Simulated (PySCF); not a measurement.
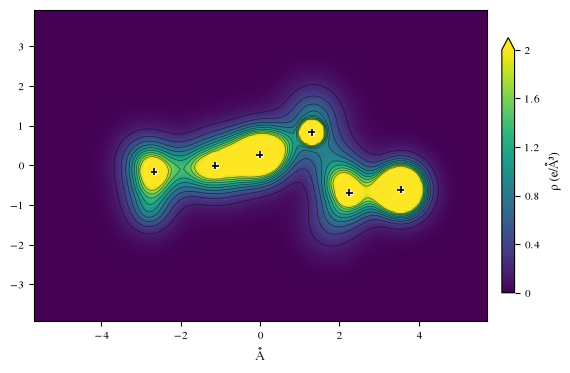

The total electron density on a plane through atoms (crosses mark nuclei in the plane).

All numbers below come from PySCF, PBE0/pcSseg-1, SCF density, gas phase, non-relativistic.

Candidates:
A. C6H8O2
B. C3H5BF3N (SMILES CC#[N+][BH2-]C(F)(F)F)
C. C6H5F3N2S (SMILES FC(F)(F)c1snnc1C1CC1)

Which system is this?

Answer. Candidate B: C3H5BF3N on the plane of atoms N3, B4 and C5, which holds C, N, B and F. C–N (1.17 Å): the density is about 3.3 e/Å³ at the midpoint. C–F (1.32 Å): ρ at the midpoint is about 2.5 e/Å³.

Timing: 3 timed runs behind this (PBE0/pcSseg-1 NMR shielding; inputs of 13 to 17 atoms) needed 64 s to 3 min of wall time each, on one thread (processor not recorded).
